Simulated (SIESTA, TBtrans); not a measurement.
# Transport through 1 layer of Ta in Au(100), on the host's in-plane sites, first of a series

How does the conductance change along a series of junctions, the first being 1 layer of Ta in Au(100), on the host's in-plane sites? The current runs along the third cell vector; the first and last atoms are layers of the leads.

Method: PBE, numerical atomic orbitals (SZP), PseudoDojo norm-conserving files converted to PSML; Green functions with half-infinite leads, in the first sound run; inputs show where later runs differ, in SIESTA 5.4.2 and TBtrans 5.4.2.

## 1. Set-up

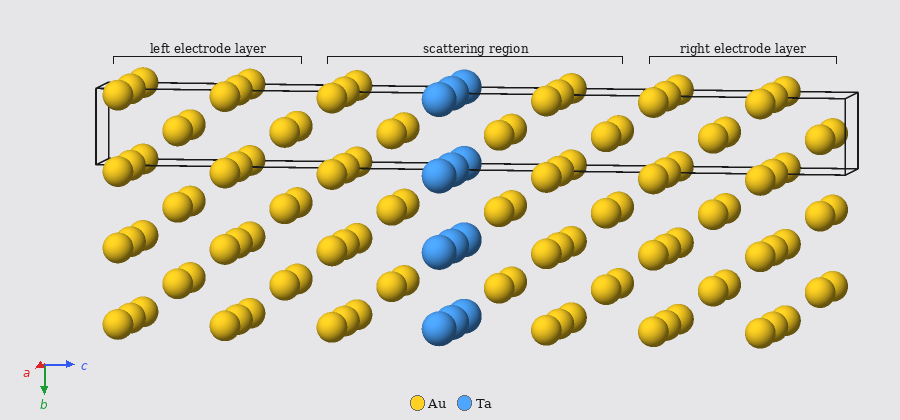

The cell as given, from the side, with the c axis across the page (gold yellow, tantalum blue). 2×3×1 cells are drawn. Some periodic images of atoms are drawn too.

The cell holds 14 atoms: 13 Au and 1 Ta. Cell: a = 2.949 Å, b = 2.949 Å, c = 29.209 Å, α = 90.0°, β = 90.0°, γ = 90.0°. Regions: left electrode layer, 4 atoms (4 Au); scattering region, 6 atoms (5 Au and 1 Ta); right electrode layer, 4 atoms (4 Au). The structure's axis is c.

Structure file:

```xyz
14
Lattice="2.9486 0.0000 0.0000 0.0000 2.9486 0.0000 0.0000 0.0000 29.2095" Properties=species:S:1:pos:R:3 pbc="T T T"
Au    0.0000    0.0000    1.0425
Au    1.4743    1.4743    3.1275
Au    0.0000    0.0000    5.2125
Au    1.4743    1.4743    7.2975
Au    0.0000    0.0000    9.3825
Au    1.4743    1.4743   11.4675
Ta    0.0000    0.0000   13.5622
Au    1.4743    1.4743   15.6570
Au    0.0000    0.0000   17.7420
Au    1.4743    1.4743   19.8270
Au    0.0000    0.0000   21.9120
Au    1.4743    1.4743   23.9970
Au    0.0000    0.0000   26.0820
Au    1.4743    1.4743   28.1670
```

## 2. One principal layer of the lead

First the electrode alone: a periodic run of one principal layer, saved for the self-energies. Its Fermi level is the reference for all that follows.

ELEC.fdf

```
SystemLabel ELEC
NumberOfAtoms 4
NumberOfSpecies 2
%block ChemicalSpeciesLabel
  1 79 Au
  2 73 Ta
%endblock ChemicalSpeciesLabel
LatticeConstant 1.0 Ang
%block LatticeVectors
  2.948635 0.000000 0.000000
  0.000000 2.948635 0.000000
  0.000000 0.000000 8.340000
%endblock LatticeVectors
AtomicCoordinatesFormat Ang
%block AtomicCoordinatesAndAtomicSpecies
  0.000000 0.000000 1.042500 1
  1.474318 1.474318 3.127500 1
  0.000000 0.000000 5.212500 1
  1.474318 1.474318 7.297500 1
%endblock AtomicCoordinatesAndAtomicSpecies
XC.Functional GGA
XC.Authors PBE
PAO.BasisSize SZP
PAO.EnergyShift 0.01 Ry
PAO.SplitNorm 0.15
Mesh.Cutoff 300 Ry
ElectronicTemperature 300 K
Spin non-polarized
MaxSCFIterations 200
SCF.MustConverge true
SCF.DM.Tolerance 0.0001
SCF.H.Tolerance 0.001 eV
SCF.Mixer.Method Pulay
SCF.Mixer.Weight 0.05
SCF.Mixer.History 10
WriteMullikenPop 1
%block kgrid.MonkhorstPack
  10 0 0 0.0
  0 10 0 0.0
  0 0 12 0.0
%endblock kgrid.MonkhorstPack
Diag.ParallelOverK true
TS.HS.Save true
TS.DE.Save true
```

Command:

```sh
OMP_NUM_THREADS=1 mpirun -n 4 siesta ELEC.fdf > s0.lead.out
```

Log:

```text
[set-up: chosen lines alone; mixer, timer, moment and ruler lines and repeats of a warning are left out throughout]
                           *  WELCOME TO SIESTA  *
reinit: Reading from file ELEC.fdf
reinit: System Label: ELEC
Semicore shell(s) with  8 electrons included in the valence for Au
Semicore shell(s) with  8 electrons included in the valence for Ta
%block PAO.Basis                 # Define Basis set
# WARNING: This information might be incomplete!
Au                    5                    # Species label, number of l-shells
 n=5   0   1                         # n, l, Nzeta
   2.437
   1.000
 n=6   0   1                         # n, l, Nzeta
   6.130
   1.000
 n=5   1   1                         # n, l, Nzeta
   2.867
   1.000
 n=6   1   1                         # n, l, Nzeta
   6.130
   1.000
 n=5   2   1                         # n, l, Nzeta
   4.668
   1.000
Ta                    5                    # Species label, number of l-shells
 n=5   0   1                         # n, l, Nzeta
   2.856
   1.000
 n=6   0   1                         # n, l, Nzeta
   6.776
   1.000
 n=5   1   1                         # n, l, Nzeta
   3.407
   1.000
 n=6   1   1                         # n, l, Nzeta
   6.776
   1.000
 n=5   2   1                         # n, l, Nzeta
   6.057
   1.000
%endblock PAO.Basis
siesta: System type = bulk
initatomlists: Number of atoms, orbitals, and projectors:      4    52   100
redata: Spin configuration                          = none
redata: Mesh Cutoff                                 =   300.0000 Ry
redata: Max. number of SCF Iter                     =      200
Total number of electrons:    76.000000
siesta: k-grid: Number of k-points = 660
Attempting to read DM from file... Failed...
InitMesh: MESH = 32 x 32 x 90 = 92160
InitMesh: Mesh cutoff (required, used) =   300.000   321.851 Ry
[...]
iscf     Eharris(eV)        E_KS(eV)     FreeEng(eV)     dDmax    Ef(eV) dHmax(eV)
   scf:    1   -16114.458153   -16118.366316   -16118.371042  0.650768  0.731925  9.312512
   scf:    2   -16120.169604   -16119.276131   -16119.280572  0.012974  0.515918  8.541157
   scf:    3   -16126.804888   -16124.004246   -16124.007992  0.144899 -1.455581  0.076700
   scf:    4   -16124.001460   -16124.002954   -16124.006676  0.001354 -1.485825  0.071996
   scf:    5   -16124.006913   -16124.005216   -16124.008997  0.002830 -1.510461  0.020975
   scf:    6   -16124.003759   -16124.004664   -16124.008474  0.001906 -1.500662  0.074031
   scf:    7   -16124.005616   -16124.005256   -16124.009042  0.001601 -1.510720  0.003137
mix: Pulay -- inversion failed, > SVD [rank/size] 4 / 6
   scf:    8   -16124.005255   -16124.005255   -16124.009042  0.000064 -1.510216  0.000264
SCF Convergence by DM+H criterion
max |DM_out - DM_in|         :     0.0000640564
max |H_out - H_in|      (eV) :     0.0002636579
SCF cycle converged after 8 iterations
[...]
siesta: E_KS(eV) =           -16124.0053
[...]
Max    0.002491    constrained
[...]
siesta: Final energy (eV):
siesta:  Band Struct. =   -2516.437120
siesta:       Kinetic =    4604.682586
siesta:       Hartree =    2944.742124
siesta:         Edftu =       0.000000
siesta:       Eso     =       0.000000
siesta:    Ext. field =       0.000000
siesta:         Exch. =   -2665.403351
siesta:         Corr. =    -164.876352
siesta:     Bulk bias =       0.000000
siesta:   Exch.-corr. =   -2830.279703
siesta:  Ion-electron =  -10980.993761
siesta:       Ion-ion =   -9862.156501
siesta:       Ekinion =       0.000000
siesta: D3 dispersion =       0.000000
siesta:         Total =  -16124.005255
siesta:         Fermi =      -1.510216
[...]
WARNING: BASIS_ENTHALPY and BASIS_HARRIS_ENTHALPY files are deprecated. They will be removed in future releases.
[...]
Mulliken Atomic Populations:
Atom #   charge [q] valence [e]  Species
     1     0.000000   19.000000  Au
     2    -0.000000   19.000000  Au
     3     0.000000   19.000000  Au
     4    -0.000000   19.000000  Au
--------------------
 Total    -0.000000
[...]
Job completed
Job completed
```

Wall time 4.8 s (4 MPI ranks of Arm Neoverse V2, shared host); peak memory 0.65 GiB.

This step gave:

| Item | Value |
| --- | --- |
| free energy | -16124.0090 eV |
| Fermi energy | -1.510 eV |
| orbitals | 52 |
| largest coupling past the next principal layer | 0 eV |

SIESTA lists orbital radii in bohr. The longest on the lead's atoms, 6.13 bohr, is 3.24 Å, so two such orbitals overlap up to 6.49 Å; the nearest atoms of layers two apart are 10.63 Å apart. The projectors of the pseudopotentials let the Hamiltonian reach a little farther than the overlap.

A principal layer may touch only the next one. The stored Hamiltonian has no element past the next layer.

## 3. The junction at zero bias, 14 atoms, case layers 1

This step: PBE, numerical atomic orbitals (SZP), PseudoDojo norm-conserving files converted to PSML; periodic run of the junction (SIESTA 5.4.2).

The junction runs as a periodic cell, and its Hamiltonian is saved for the transmission.

DEV.fdf

```
SystemLabel DEV
NumberOfAtoms 14
NumberOfSpecies 2
%block ChemicalSpeciesLabel
  1 79 Au
  2 73 Ta
%endblock ChemicalSpeciesLabel
LatticeConstant 1.0 Ang
%block LatticeVectors
  2.948635 0.000000 0.000000
  0.000000 2.948635 0.000000
  0.000000 0.000000 29.209467
%endblock LatticeVectors
AtomicCoordinatesFormat Ang
%block AtomicCoordinatesAndAtomicSpecies
  0.000000 0.000000 1.042500 1
  1.474318 1.474318 3.127500 1
  0.000000 0.000000 5.212500 1
  1.474318 1.474318 7.297500 1
  0.000000 0.000000 9.382500 1
  1.474318 1.474318 11.467500 1
  0.000000 0.000000 13.562234 2
  1.474318 1.474318 15.656967 1
  0.000000 0.000000 17.741967 1
  1.474318 1.474318 19.826967 1
  0.000000 0.000000 21.911967 1
  1.474318 1.474318 23.996967 1
  0.000000 0.000000 26.081967 1
  1.474318 1.474318 28.166967 1
%endblock AtomicCoordinatesAndAtomicSpecies
XC.Functional GGA
XC.Authors PBE
PAO.BasisSize SZP
PAO.EnergyShift 0.01 Ry
PAO.SplitNorm 0.15
Mesh.Cutoff 300 Ry
ElectronicTemperature 300 K
Spin non-polarized
MaxSCFIterations 200
SCF.MustConverge true
SCF.DM.Tolerance 0.0001
SCF.H.Tolerance 0.001 eV
SCF.Mixer.Method Pulay
SCF.Mixer.Weight 0.05
SCF.Mixer.History 10
WriteMullikenPop 1
%block kgrid.MonkhorstPack
  10 0 0 0.0
  0 10 0 0.0
  0 0 2 0.0
%endblock kgrid.MonkhorstPack
%block TS.Elecs
  Left
  Right
%endblock TS.Elecs
%block TS.Elec.Left
  HS ELEC.TSHS
  DM-init bulk
  chemical-potential Left
  semi-inf-direction -A3
  electrode-position 1
  bulk true
  Eta 0.0001 eV
  Out-of-core true
  tbt.Out-of-core false
%endblock TS.Elec.Left
%block TS.Elec.Right
  HS ELEC.TSHS
  DM-init bulk
  chemical-potential Right
  semi-inf-direction +A3
  electrode-position end -1
  bulk true
  Eta 0.0001 eV
  Out-of-core true
  tbt.Out-of-core false
%endblock TS.Elec.Right
%block TS.ChemPots
  Left
  Right
%endblock TS.ChemPots
%block TS.ChemPot.Left
  mu V/2
  contour.eq
    begin
      C-Left
      T-Left
    end
%endblock TS.ChemPot.Left
%block TS.Contour.C-Left
  part circle
  from -130.0 eV + V/2 to -10 kT + V/2
  points 40
  method g-legendre
%endblock TS.Contour.C-Left
%block TS.Contour.T-Left
  part tail
  from prev to inf
  points 10
  method g-fermi
%endblock TS.Contour.T-Left
%block TS.ChemPot.Right
  mu -V/2
  contour.eq
    begin
      C-Right
      T-Right
    end
%endblock TS.ChemPot.Right
%block TS.Contour.C-Right
  part circle
  from -130.0 eV - V/2 to -10 kT - V/2
  points 40
  method g-legendre
%endblock TS.Contour.C-Right
%block TS.Contour.T-Right
  part tail
  from prev to inf
  points 10
  method g-fermi
%endblock TS.Contour.T-Right
TS.Elecs.Neglect.Principal true
TS.Contours.Eq.Pole 2.5 eV
%block TS.Contours.nEq
  neq
%endblock TS.Contours.nEq
%block TS.Contour.nEq.neq
  part line
  from -|V|/2 - 5 kT to |V|/2 + 5 kT
  delta 0.02 eV
  method mid-rule
%endblock TS.Contour.nEq.neq
Diag.ParallelOverK true
SaveElectrostaticPotential true
DM.UseSaveDM true
SolutionMethod diagon
TS.HS.Save true
```

Command:

```sh
OMP_NUM_THREADS=1 mpirun -n 4 siesta DEV.fdf > s0.scf0.out
```

Log:

```text
[set-up: chosen lines alone; mixer, timer, moment and ruler lines and repeats of a warning are left out throughout]
                           *  WELCOME TO SIESTA  *
reinit: Reading from file DEV.fdf
reinit: System Label: DEV
Semicore shell(s) with  8 electrons included in the valence for Au
Semicore shell(s) with  8 electrons included in the valence for Ta
# WARNING: This information might be incomplete!
siesta: System type = bulk
initatomlists: Number of atoms, orbitals, and projectors:     14   182   357
redata: Spin configuration                          = none
redata: Mesh Cutoff                                 =   300.0000 Ry
redata: Max. number of SCF Iter                     =      200
Total number of electrons:   260.000000
siesta: k-grid: Number of k-points = 116
Attempting to read DM from file... Failed...
InitMesh: MESH = 32 x 32 x 320 = 327680
InitMesh: Mesh cutoff (required, used) =   300.000   325.507 Ry
[...]
iscf     Eharris(eV)        E_KS(eV)     FreeEng(eV)     dDmax    Ef(eV) dHmax(eV)
   scf:    1   -54010.674356   -54111.884780   -54111.895061  1.762879  0.548445 57.419008
   scf:    2   -52835.738372   -53773.388503   -53773.404729  0.566458  0.754329166.727576
   scf:    3   -54162.297395   -54154.295935   -54154.309003  0.312347  0.331939 14.810116
   scf:    4   -54161.715139   -54158.767608   -54158.783741  0.085349  0.169574 17.315992
   scf:    5   -54169.800796   -54165.218941   -54165.232740  0.083157 -0.175903  7.361695
   scf:    6   -54175.883843   -54171.935515   -54171.948123  0.106041 -1.087683  5.750563
   scf:    7   -54168.654119   -54172.068117   -54172.079649  0.046677 -1.419292 12.942323
   scf:    8   -54172.635160   -54172.395319   -54172.406910  0.009404 -1.452962 11.613777
   scf:    9   -54173.904530   -54173.580715   -54173.595299  0.054446 -1.490617  2.104683
   scf:   10   -54171.425493   -54172.807895   -54172.820343  0.041346 -1.469695  9.723270
   scf:   11   -54161.251932   -54170.594578   -54170.607419  0.151089 -1.577850 17.033301
   scf:   12   -54167.016474   -54172.640933   -54172.653173  0.155703 -1.493867 10.421559
   scf:   13   -54173.965360   -54173.460658   -54173.475086  0.034102 -1.512734  4.699943
   scf:   14   -54173.620679   -54173.695599   -54173.711082  0.024566 -1.527121  0.620385
   scf:   15   -54173.700762   -54173.700285   -54173.715741  0.004327 -1.525822  0.119241
   scf:   16   -54173.587491   -54173.662574   -54173.678094  0.012097 -1.535732  1.900514
   scf:   17   -54172.996106   -54173.520536   -54173.535345  0.036220 -1.521983  4.202265
   scf:   18   -54173.682016   -54173.700577   -54173.716075  0.025854 -1.534766  0.217891
   scf:   19   -54173.686008   -54173.697022   -54173.712466  0.005383 -1.532403  0.631805
   scf:   20   -54173.700310   -54173.701098   -54173.716596  0.004187 -1.534649  0.062529
   scf:   21   -54173.701156   -54173.701157   -54173.716639  0.000675 -1.534739  0.021590
   scf:   22   -54173.701148   -54173.701164   -54173.716639  0.000318 -1.536481  0.027649
   scf:   23   -54173.701114   -54173.701143   -54173.716622  0.000230 -1.536946  0.053263
   scf:   24   -54173.701185   -54173.701173   -54173.716647  0.000334 -1.537006  0.010441
   scf:   25   -54173.701175   -54173.701174   -54173.716648  0.000085 -1.537035  0.003573
   scf:   26   -54173.701173   -54173.701174   -54173.716648  0.000081 -1.537144  0.005575
   scf:   27   -54173.701177   -54173.701176   -54173.716648  0.000059 -1.537082  0.001244
   scf:   28   -54173.701177   -54173.701176   -54173.716648  0.000025 -1.537093  0.000619
SCF Convergence by DM+H criterion
max |DM_out - DM_in|         :     0.0000252735
max |H_out - H_in|      (eV) :     0.0006194309
SCF cycle converged after 28 iterations
[...]
siesta: E_KS(eV) =           -54173.7012
[...]
Max    0.423993    constrained
[...]
siesta: Final energy (eV):
siesta:  Band Struct. =   -8588.820709
siesta:       Kinetic =   15417.555180
siesta:       Hartree =   10660.349756
siesta:         Edftu =       0.000000
siesta:       Eso     =       0.000000
siesta:    Ext. field =       0.000000
siesta:         Exch. =   -9034.802703
siesta:         Corr. =    -563.668033
siesta:     Bulk bias =       0.000000
siesta:   Exch.-corr. =   -9598.470736
siesta:  Ion-electron =  -38456.681075
siesta:       Ion-ion =  -32196.454303
siesta:       Ekinion =       0.000000
siesta: D3 dispersion =       0.000000
siesta:         Total =  -54173.701176
siesta:         Fermi =      -1.537093
siesta: Atomic forces (eV/Ang):
siesta:      1    0.000001    0.000001   -0.008811
siesta:      2   -0.000000   -0.000000   -0.001753
siesta:      3    0.000001    0.000001    0.017228
siesta:      4   -0.000001   -0.000001   -0.014836
siesta:      5    0.000001    0.000001   -0.145925
siesta:      6   -0.000001   -0.000001    0.423993
siesta:      7    0.000002    0.000002   -0.002363
siesta:      8   -0.000001   -0.000001   -0.416204
siesta:      9    0.000001    0.000001    0.146118
siesta:     10   -0.000001   -0.000001    0.011650
siesta:     11    0.000001    0.000001   -0.014195
siesta:     12   -0.000000   -0.000000   -0.004461
siesta:     13    0.000001    0.000001    0.009976
siesta:     14   -0.000000   -0.000000    0.002274
siesta: ----------------------------------------
siesta:    Tot    0.000003    0.000003    0.002691
[...]
WARNING: BASIS_ENTHALPY and BASIS_HARRIS_ENTHALPY files are deprecated. They will be removed in future releases.
[...]
Mulliken Atomic Populations:
Atom #   charge [q] valence [e]  Species
     1    -0.000024   19.000024  Au
     2     0.000525   18.999475  Au
     3     0.001181   18.998819  Au
     4     0.000665   18.999335  Au
     5     0.013119   18.986881  Au
     6    -0.022617   19.022617  Au
     7     0.014532   12.985468  Ta
     8    -0.022615   19.022615  Au
     9     0.013123   18.986877  Au
    10     0.000658   18.999342  Au
    11     0.001186   18.998814  Au
    12     0.000528   18.999472  Au
    13    -0.000028   19.000028  Au
    14    -0.000233   19.000233  Au
--------------------
 Total    -0.000000
[...]
Job completed
Job completed
```

It took 31 s on 4 MPI ranks; peak memory 0.78 GiB.

Numbers from this step:

```yaml
free_energy: -54173.7166 eV
fermi_energy: -1.537 eV
orbitals: 182
lead_step: -0.005971 eV
```

This run is periodic; the leads' self-energies come in only at the next step. Counted from each run's Fermi level, the end layer's on-site energies lie 0.0060 eV from those of the bulk electrode, a small step on average.

(Continued in part 2 of 3.)

[Logs are printed without paths, hosts, clocks, repeated set-up lines and the standing remarks that a program may print on its own settings, such as how far it seeks lower states.]

[Hosts, paths, dates, database ids (printed as entryN), source tags and the programs' standing remarks are cut or masked in the printed files.]

[The hand estimate by Mott's formula is printed only where it lies within 25 % of the full integral.]
